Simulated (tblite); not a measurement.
## Run report: CH10B2SSi2, geometry relaxation (part 1 of 2)

System: CH10B2SSi2, SMILES B[SiH](BS)[SiH2]C.
Method: GFN1-xTB, R-SCC (tblite 0.8.0).

The geometry: force field.

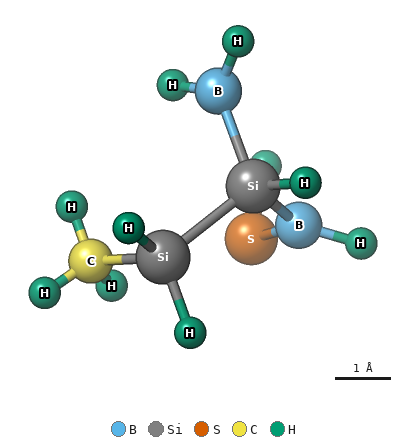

*The input geometry (ball-and-stick view, seen at a tilt).*

### The input (calc.py)
```python
# GFN1-xTB geometry optimisation with ASE
import json
import numpy as np
from ase.io.zmatrix import parse_zmatrix
from tblite.ase import TBLite
from ase.units import kJ, mol as mol_
from ase.units import Debye
from ase.optimize import MDMin

mol = parse_zmatrix("""
B
Si 1 1.925316
B 2 1.910627 1 107.33128
S 3 1.858961 2 123.61912 1 -59.02795
Si 2 2.220312 3 110.37578 4 62.13128
C 5 1.87575 2 110.32741 3 -63.35061
H 1 1.172113 2 119.3246 3 64.40923
H 1 1.183411 7 122.0094 2 -171.70447
H 2 1.442116 3 109.00462 4 -179.52672
H 3 1.203818 4 114.98983 2 179.72232
H 4 1.429103 3 92.65627 10 -94.35973
H 5 1.500822 6 107.89137 2 -120.22715
H 5 1.515995 12 110.25849 6 117.31904
H 6 1.10752 5 111.12131 12 -57.10949
H 6 1.086187 14 108.13008 5 -122.36854
H 6 1.087955 15 108.07534 14 117.22547
""")
start = mol.get_positions()

mol.calc = TBLite(method="GFN1-xTB", charge=0, verbosity=0)
opt = MDMin(mol, trajectory="opt.traj", logfile="-")
done = opt.run(fmax=0.02, steps=300)
print("converged:", done, "after", opt.nsteps, "steps")
print(f"Energy: {mol.get_potential_energy() / (kJ / mol_):.6f} kJ/mol")
print(f"Dipole: {np.linalg.norm(mol.get_dipole_moment()) / Debye:.4f} D")
print("Charges:", np.round(mol.get_charges(), 4))
print("Final positions (angstrom):")
for a in mol:
    print(f"{a.symbol:<2} {a.x:12.6f} {a.y:12.6f} {a.z:12.6f}")
print(f"largest displacement {np.linalg.norm(mol.positions - start, axis=1).max():.4f} angstrom")
json.dump(dict(energy=mol.get_potential_energy(), forces=mol.get_forces().tolist(), dipole=mol.get_dipole_moment().tolist(), charges=mol.get_charges().tolist(),
               symbols=mol.get_chemical_symbols(), start=start.tolist(), final=mol.positions.tolist(), success=bool(done)), open("results.json", "w"))
```

Hardware: 1 thread of AMD EPYC (Zen 3), 189 GiB of memory available, shared host.

Launch command:
```bash
python calc.py
```

### Log
```
Step     Time          Energy          fmax
MDMin:    0 17:35:59     -479.393437        2.014207
MDMin:    1 17:35:59     -479.631099        0.651405
MDMin:    2 17:35:59     -479.673270        2.005991
MDMin:    3 17:35:59     -479.760942        0.695269
MDMin:    4 17:35:59     -479.787172        0.318931
MDMin:    5 17:35:59     -479.819482        0.549693
MDMin:    6 17:35:59     -479.818698        1.611968
MDMin:    7 17:35:59     -479.845875        1.403367
MDMin:    8 17:35:59     -479.874320        0.533319
MDMin:    9 17:35:59     -479.888344        0.372145
MDMin:   10 17:35:59     -479.905984        0.711401
MDMin:   11 17:35:59     -479.911430        1.441961
MDMin:   12 17:35:59     -479.930213        1.226474
MDMin:   13 17:35:59     -479.960239        0.472763
MDMin:   14 17:35:59     -479.980481        0.542945
MDMin:   15 17:35:59     -479.996771        1.295568
MDMin:   16 17:35:59     -480.007690        1.581087
MDMin:   17 17:35:59     -480.050662        0.713649
MDMin:   18 17:35:59     -480.073507        0.564893
MDMin:   19 17:35:59     -480.100050        1.010781
MDMin:   20 17:35:59     -480.109782        1.685073
MDMin:   21 17:35:59     -480.149356        1.237701
MDMin:   22 17:35:59     -480.183459        0.590578
MDMin:   23 17:35:59     -480.212939        0.774897
MDMin:   24 17:35:59     -480.227607        1.584017
MDMin:   25 17:35:59     -480.256194        1.529721
MDMin:   26 17:35:59     -480.297073        0.616168
MDMin:   27 17:35:59     -480.321543        0.619580
MDMin:   28 17:35:59     -480.341532        1.210017
MDMin:   29 17:35:59     -480.357036        1.507707
MDMin:   30 17:35:59     -480.390067        0.878298
MDMin:   31 17:35:59     -480.412124        0.519509
MDMin:   32 17:35:59     -480.432958        0.735367
MDMin:   33 17:35:59     -480.438626        1.430836
MDMin:   34 17:35:59     -480.458590        1.180180
MDMin:   35 17:35:59     -480.483542        0.441792
MDMin:   36 17:35:59     -480.496364        0.445955
MDMin:   37 17:35:59     -480.505509        0.923673
MDMin:   38 17:35:59     -480.512034        1.089328
MDMin:   39 17:35:59     -480.530226        0.452193
MDMin:   40 17:36:00     -480.538342        0.345177
MDMin:   41 17:36:00     -480.547301        0.506838
MDMin:   42 17:36:00     -480.548065        0.975326
MDMin:   43 17:36:00     -480.558145        0.692488
MDMin:   44 17:36:00     -480.566798        0.269069
MDMin:   45 17:36:00     -480.571448        0.274345
MDMin:   46 17:36:00     -480.574613        0.563598
MDMin:   47 17:36:00     -480.577106        0.638049
MDMin:   48 17:36:00     -480.583477        0.261907
MDMin:   49 17:36:00     -480.586288        0.199268
MDMin:   50 17:36:00     -480.589321        0.316469
MDMin:   51 17:36:00     -480.589655        0.566419
MDMin:   52 17:36:00     -480.593414        0.379415
MDMin:   53 17:36:00     -480.596138        0.151990
MDMin:   54 17:36:00     -480.597826        0.177538
MDMin:   55 17:36:00     -480.598790        0.357898
MDMin:   56 17:36:00     -480.599964        0.364862
MDMin:   57 17:36:00     -480.602134        0.143231
MDMin:   58 17:36:00     -480.603165        0.117162
MDMin:   59 17:36:00     -480.604139        0.227894
MDMin:   60 17:36:00     -480.604454        0.327591
MDMin:   61 17:36:00     -480.605888        0.202463
MDMin:   62 17:36:00     -480.606785        0.097053
MDMin:   63 17:36:00     -480.607539        0.127897
MDMin:   64 17:36:00     -480.607777        0.260237
MDMin:   65 17:36:00     -480.608399        0.244529
MDMin:   66 17:36:00     -480.609341        0.083187
MDMin:   67 17:36:00     -480.609780        0.077795
MDMin:   68 17:36:00     -480.610208        0.147133
MDMin:   69 17:36:00     -480.610340        0.226890
MDMin:   70 17:36:00     -480.611013        0.126075
MDMin:   71 17:36:00     -480.611416        0.066636
MDMin:   72 17:36:00     -480.611784        0.081970
MDMin:   73 17:36:00     -480.611898        0.190847
MDMin:   74 17:36:00     -480.612223        0.164617
MDMin:   75 17:36:00     -480.612691        0.068452
MDMin:   76 17:36:00     -480.612926        0.055666
MDMin:   77 17:36:00     -480.613151        0.118048
MDMin:   78 17:36:00     -480.613241        0.157768
MDMin:   79 17:36:00     -480.613599        0.105100
MDMin:   80 17:36:00     -480.613836        0.049333
MDMin:   81 17:36:00     -480.614058        0.071116
MDMin:   82 17:36:00     -480.614132        0.140559
MDMin:   83 17:36:00     -480.614316        0.143000
MDMin:   84 17:36:01     -480.614627        0.045473
MDMin:   85 17:36:01     -480.614778        0.048406
MDMin:   86 17:36:01     -480.614932        0.085858
MDMin:   87 17:36:01     -480.614986        0.140185
MDMin:   88 17:36:01     -480.615234        0.079483
MDMin:   89 17:36:01     -480.615401        0.038982
MDMin:   90 17:36:01     -480.615557        0.050606
MDMin:   91 17:36:01     -480.615615        0.126094
MDMin:   92 17:36:01     -480.615749        0.111561
MDMin:   93 17:36:01     -480.615972        0.048650
MDMin:   94 17:36:01     -480.616087        0.034857
MDMin:   95 17:36:01     -480.616201        0.085719
MDMin:   96 17:36:01     -480.616250        0.112170
MDMin:   97 17:36:01     -480.616436        0.079333
MDMin:   98 17:36:01     -480.616567        0.032379
MDMin:   99 17:36:01     -480.616693        0.054116
MDMin:  100 17:36:01     -480.616741        0.105087
MDMin:  101 17:36:01     -480.616844        0.112287
MDMin:  102 17:36:01     -480.617033        0.034671
MDMin:  103 17:36:01     -480.617128        0.039417
MDMin:  104 17:36:01     -480.617225        0.067993
MDMin:  105 17:36:01     -480.617261        0.113007
MDMin:  106 17:36:01     -480.617422        0.064546
MDMin:  107 17:36:01     -480.617533        0.030666
MDMin:  108 17:36:01     -480.617640        0.041040
MDMin:  109 17:36:01     -480.617682        0.104775
MDMin:  110 17:36:01     -480.617773        0.093683
MDMin:  111 17:36:01     -480.617932        0.041366
MDMin:  112 17:36:01     -480.618015        0.029977
MDMin:  113 17:36:01     -480.618098        0.073509
MDMin:  114 17:36:01     -480.618134        0.095822
MDMin:  115 17:36:01     -480.618271        0.068978
MDMin:  116 17:36:01     -480.618369        0.029699
MDMin:  117 17:36:01     -480.618465        0.047425
MDMin:  118 17:36:01     -480.618502        0.090995
MDMin:  119 17:36:01     -480.618580        0.098345
MDMin:  120 17:36:01     -480.618726        0.030185
MDMin:  121 17:36:01     -480.618800        0.035495
MDMin:  122 17:36:01     -480.618876        0.061013
MDMin:  123 17:36:01     -480.618906        0.100175
MDMin:  124 17:36:01     -480.619034        0.056760
MDMin:  125 17:36:01     -480.619122        0.029021
MDMin:  126 17:36:01     -480.619209        0.036771
MDMin:  127 17:36:01     -480.619242        0.094974
MDMin:  128 17:36:01     -480.619316        0.085018
MDMin:  129 17:36:01     -480.619447        0.037484
MDMin:  130 17:36:01     -480.619515        0.028626
MDMin:  131 17:36:01     -480.619584        0.066404
MDMin:  132 17:36:01     -480.619613        0.087278
MDMin:  133 17:36:01     -480.619726        0.063303
MDMin:  134 17:36:01     -480.619809        0.028316
MDMin:  135 17:36:02     -480.619888        0.043162
MDMin:  136 17:36:02     -480.619920        0.082926
MDMin:  137 17:36:02     -480.619985        0.090112
MDMin:  138 17:36:02     -480.620108        0.027973
MDMin:  139 17:36:02     -480.620171        0.032619
MDMin:  140 17:36:02     -480.620235        0.056247
MDMin:  141 17:36:02     -480.620261        0.092099
MDMin:  142 17:36:02     -480.620369        0.052353
MDMin:  143 17:36:02     -480.620444        0.027577
MDMin:  144 17:36:02     -480.620518        0.034035
MDMin:  145 17:36:02     -480.620547        0.087547
MDMin:  146 17:36:02     -480.620610        0.078671
MDMin:  147 17:36:02     -480.620721        0.034572
MDMin:  148 17:36:02     -480.620780        0.027156
MDMin:  149 17:36:02     -480.620839        0.061591
MDMin:  150 17:36:02     -480.620865        0.080981
MDMin:  151 17:36:02     -480.620963        0.058551
MDMin:  152 17:36:02     -480.621034        0.026830
MDMin:  153 17:36:02     -480.621102        0.040155
MDMin:  154 17:36:02     -480.621130        0.077002
MDMin:  155 17:36:02     -480.621187        0.083440
MDMin:  156 17:36:02     -480.621292        0.026473
MDMin:  157 17:36:02     -480.621347        0.030507
MDMin:  158 17:36:02     -480.621402        0.052835
MDMin:  159 17:36:02     -480.621425        0.085575
MDMin:  160 17:36:02     -480.621519        0.048491
MDMin:  161 17:36:02     -480.621584        0.026066
MDMin:  162 17:36:02     -480.621648        0.032209
MDMin:  163 17:36:02     -480.621674        0.081605
MDMin:  164 17:36:02     -480.621729        0.073025
MDMin:  165 17:36:02     -480.621826        0.031955
MDMin:  166 17:36:02     -480.621877        0.025636
MDMin:  167 17:36:02     -480.621929        0.058151
MDMin:  168 17:36:02     -480.621952        0.075541
MDMin:  169 17:36:02     -480.622038        0.053792
MDMin:  170 17:36:02     -480.622099        0.025308
MDMin:  171 17:36:02     -480.622159        0.038101
MDMin:  172 17:36:02     -480.622183        0.072219
MDMin:  173 17:36:02     -480.622234        0.077117
MDMin:  174 17:36:02     -480.622325        0.024951
MDMin:  175 17:36:02     -480.622374        0.029058
MDMin:  176 17:36:02     -480.622421        0.050626
MDMin:  177 17:36:02     -480.622443        0.079673
MDMin:  178 17:36:02     -480.622526        0.044251
MDMin:  179 17:36:02     -480.622582        0.024547
MDMin:  180 17:36:02     -480.622638        0.031236
MDMin:  181 17:36:02     -480.622660        0.076534
MDMin:  182 17:36:02     -480.622711        0.067238
MDMin:  183 17:36:03     -480.622794        0.029342
MDMin:  184 17:36:03     -480.622840        0.024122
MDMin:  185 17:36:03     -480.622883        0.055991
MDMin:  186 17:36:03     -480.622906        0.070374
MDMin:  187 17:36:03     -480.622982        0.048454
MDMin:  188 17:36:03     -480.623034        0.023801
MDMin:  189 17:36:03     -480.623087        0.037083
MDMin:  190 17:36:03     -480.623107        0.068032
MDMin:  191 17:36:03     -480.623155        0.070328
MDMin:  192 17:36:03     -480.623233        0.023456
MDMin:  193 17:36:03     -480.623276        0.028380
MDMin:  194 17:36:03     -480.623316        0.049822
MDMin:  195 17:36:03     -480.623338        0.073949
MDMin:  196 17:36:03     -480.623412        0.039017
MDMin:  197 17:36:03     -480.623460        0.023061
MDMin:  198 17:36:03     -480.623508        0.031478
MDMin:  199 17:36:03     -480.623527        0.072015
MDMin:  200 17:36:03     -480.623576        0.060465
MDMin:  201 17:36:03     -480.623646        0.026411
MDMin:  202 17:36:03     -480.623687        0.022956
MDMin:  203 17:36:03     -480.623723        0.055568
MDMin:  204 17:36:03     -480.623746        0.065181
MDMin:  205 17:36:03     -480.623815        0.041794
MDMin:  206 17:36:03     -480.623859        0.022343
MDMin:  207 17:36:03     -480.623904        0.037603
MDMin:  208 17:36:03     -480.623921        0.064212
MDMin:  209 17:36:03     -480.623969        0.062161
MDMin:  210 17:36:03     -480.624033        0.022019
MDMin:  211 17:36:03     -480.624073        0.028595
MDMin:  212 17:36:03     -480.624104        0.050989
MDMin:  213 17:36:03     -480.624129        0.068344
MDMin:  214 17:36:03     -480.624196        0.032180
MDMin:  215 17:36:03     -480.624235        0.022318
MDMin:  216 17:36:03     -480.624277        0.033565
MDMin:  217 17:36:03     -480.624292        0.067898
MDMin:  218 17:36:03     -480.624342        0.051913
MDMin:  219 17:36:03     -480.624398        0.022861
MDMin:  220 17:36:03     -480.624436        0.024049
MDMin:  221 17:36:03     -480.624464        0.057325
MDMin:  222 17:36:03     -480.624491        0.060289
MDMin:  223 17:36:03     -480.624553        0.033576
MDMin:  224 17:36:03     -480.624589        0.020952
MDMin:  225 17:36:03     -480.624627        0.040427
MDMin:  226 17:36:03     -480.624643        0.060815
MDMin:  227 17:36:03     -480.624692        0.052030
MDMin:  228 17:36:03     -480.624742        0.020652
MDMin:  229 17:36:03     -480.624780        0.029300
MDMin:  230 17:36:03     -480.624802        0.054319
MDMin:  231 17:36:03     -480.624831        0.063644
MDMin:  232 17:36:03     -480.624892        0.023962
MDMin:  233 17:36:03     -480.624925        0.022960
MDMin:  234 17:36:03     -480.624960        0.038039
MDMin:  235 17:36:03     -480.624974        0.064785
MDMin:  236 17:36:04     -480.625027        0.041626
MDMin:  237 17:36:04     -480.625069        0.019987
converged: True after 237 steps
Energy: -46373.269789 kJ/mol
Dipole: 2.2379 D
Charges: [ 0.1294 -0.0596  0.1452 -0.1444  0.1856 -0.1951 -0.0709 -0.0556 -0.0598
 -0.0593  0.1366 -0.0621 -0.0619  0.0545  0.0618  0.0557]
Final positions (angstrom):
B     -0.078506    -0.016345     0.107436
Si     1.885707     0.067675     0.108454
B      2.580029     1.935634     0.131505
S      1.922114     3.335907    -0.738683
Si     2.714645    -1.035215    -1.786544
C      2.046835    -0.308590    -3.419534
H     -0.727869     0.565323    -0.724165
H     -0.777739    -0.637483     0.855848
H      2.435740    -0.593138     1.300773
H      3.586470     2.232557     0.719122
H      0.838371     2.809995    -1.290715
H      4.176488    -0.983021    -1.863285
H      2.416359    -2.468576    -1.799203
H      2.317437     0.745325    -3.560776
H      2.422535    -0.836701    -4.305054
H      0.952637    -0.346116    -3.489208
largest displacement 0.8278 angstrom
```

### Trajectory as extended XYZ (Å, eV, eV/Å), 14 of the 238 frames kept, from step=0 to step=237
```
16
Properties=species:S:1:pos:R:3:forces:R:3 step=0 energy=-479.39344
B     0.0000    0.0000    0.0000    0.4183  -0.3765   0.1612
Si    1.9253    0.0000    0.0000   -0.5325   0.0230   1.1505
B     2.4945    1.8239    0.0000    0.3350   1.0274   0.2469
S     2.0406    3.0437   -1.3273   -1.7033   0.5695   0.7663
Si    2.7231   -1.0588   -1.7811    1.0420  -1.4395  -0.9482
C     2.0290   -0.3051   -3.3523    0.3185   0.3033   0.0729
H    -0.5740    0.4414   -0.9217   -0.6541   0.2260  -0.1738
H    -0.5585   -0.5769    0.8693   -0.5891   0.0245   0.0533
H     2.4460   -0.6544    1.1748    0.1578  -0.1643   0.4992
H     3.1904    2.2636    0.8784    0.2141   0.0878   0.0333
H     0.8061    3.3787   -0.6901    1.6364  -0.5243  -0.9736
H     4.2176   -0.9300   -1.8291   -0.5341  -0.3276  -0.0458
H     2.3227   -2.5207   -1.7565    0.4358   0.6759  -0.0533
H     2.3475    0.7498   -3.4635   -0.2529  -0.2784  -0.1287
H     2.3592   -0.8522   -4.2306   -0.0199   0.0209  -0.4120
H     0.9418   -0.3357   -3.3245   -0.2719   0.1525  -0.2482
16
Properties=species:S:1:pos:R:3:forces:R:3 step=18 energy=-480.07351
B    -0.0319   -0.0645    0.0252   -0.0636  -0.0308   0.0525
Si    1.9158    0.0169    0.0916   -0.0497   0.0540   0.0419
B     2.4951    1.9166    0.0896    0.0144   0.0588   0.0843
S     2.0513    3.1616   -1.1777    0.0610   0.2761   0.4269
Si    2.7667   -1.0744   -1.7957   -0.0109   0.0564  -0.0041
C     2.0379   -0.3187   -3.3844    0.1154   0.4429   0.2129
H    -0.6575    0.4491   -0.8646   -0.0359   0.0009   0.0448
H    -0.7268   -0.5651    0.8590   -0.1371  -0.0014   0.0111
H     2.4527   -0.6474    1.2870   -0.0293   0.0555   0.0458
H     3.3756    2.2887    0.8237    0.3198  -0.1365  -0.1817
H     0.7694    3.2349   -0.8680   -0.1630  -0.3514  -0.4111
H     4.2257   -1.0368   -1.8816    0.0102  -0.0367  -0.0524
H     2.4220   -2.4994   -1.7796    0.0486   0.0353   0.0094
H     2.3258    0.7459   -3.4997   -0.0769  -0.2837   0.0004
H     2.3464   -0.8182   -4.2995    0.0698  -0.1142  -0.2339
H     0.9430   -0.3219   -3.3794   -0.0726  -0.0253  -0.0467
16
Properties=species:S:1:pos:R:3:forces:R:3 step=36 energy=-480.49636
B    -0.0612   -0.0666    0.0525   -0.0329   0.0170   0.0358
Si    1.8959    0.0406    0.1057   -0.0232   0.0260   0.0036
B     2.5190    1.9333    0.1148    0.0566  -0.0013   0.0007
S     2.0238    3.3075   -0.9098   -0.1231   0.1592   0.3708
Si    2.7626   -1.0512   -1.7827   -0.0263   0.0203  -0.0104
C     2.0423   -0.3124   -3.3885    0.0385   0.3843   0.2229
H    -0.6776    0.4495   -0.8449   -0.0311   0.0051   0.0262
H    -0.7833   -0.5694    0.8630   -0.0542  -0.0134   0.0015
H     2.4397   -0.6140    1.3042   -0.0114   0.0501   0.0181
H     3.5254    2.2118    0.7167    0.1580  -0.0775  -0.1363
H     0.7417    3.0459   -1.1051    0.0631  -0.2347  -0.2987
H     4.2221   -1.0359   -1.8956   -0.0146   0.0265   0.0010
H     2.4336   -2.4796   -1.7760    0.0065   0.0168   0.0062
H     2.3231    0.7500   -3.5166   -0.0561  -0.2286   0.0040
H     2.3583   -0.8184   -4.2979    0.0835  -0.1317  -0.2099
H     0.9459   -0.3240   -3.3937   -0.0334  -0.0183  -0.0354
```

The tblite run behind this (16 atoms in its input) took 6.6 s on one thread of AMD EPYC (Zen 3). The machine was shared, so the time is rough.
